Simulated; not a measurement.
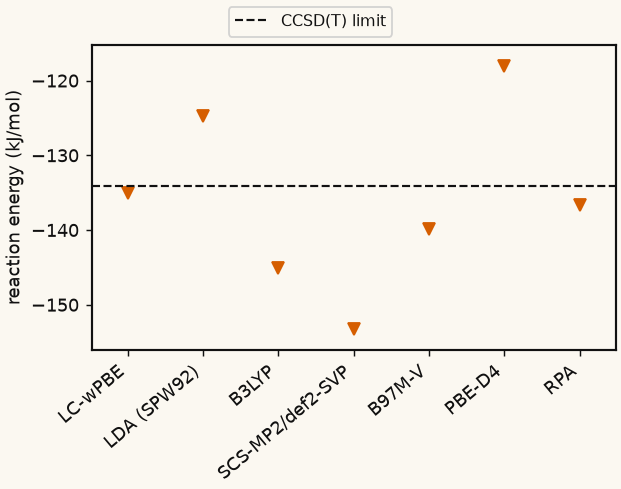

Electronic reaction energy of CH₇AlSeSi ([CH3][AlH][SiH2][SeH]) + H₂O (O) → CH₅AlO ([CH3][AlH][OH]) + SiH₄Se ([SiH3][SeH]) (SMILES in brackets) at several levels (functionals in def2-TZVPP unless a basis is named), isolated molecules at PBE0-D4 triple-zeta geometries, minima by their frequencies, no zero-point or thermal terms. The line is frozen-core CCSD(T) at the basis limit (MP2 extrapolated from triple and quadruple zeta, plus CCSD(T) less MP2 in a smaller set). RPA holds a correlation term that converges slowly with the basis, so part of the distance to the limit is basis error. No dispersion term is added to LC-wPBE and B3LYP. The distance of SCS-MP2/def2-SVP to the limit includes basis error.

Which level comes closest to the line (CCSD(T) limit), and which misses most?

Answer. Closest LC-wPBE (−135.0 kJ/mol), against −134.1 kJ/mol; farthest SCS-MP2/def2-SVP (−153.3 kJ/mol).

What do zero-point energy and temperature add?

Answer. Zero-point change −0.8 kJ/mol; at 298.15 K and 1 bar the CCSD(T) limit plus thermal terms gives an enthalpy of reaction of −139.9 and a free energy of −136.5 kJ/mol (harmonic PBE0-D4 modes, ideal gas).

Note: no scalar relativity up to krypton; outer-core shells are correlated without core-valence functions, which makes the correlated values less sure; one conformer of each flexible molecule.
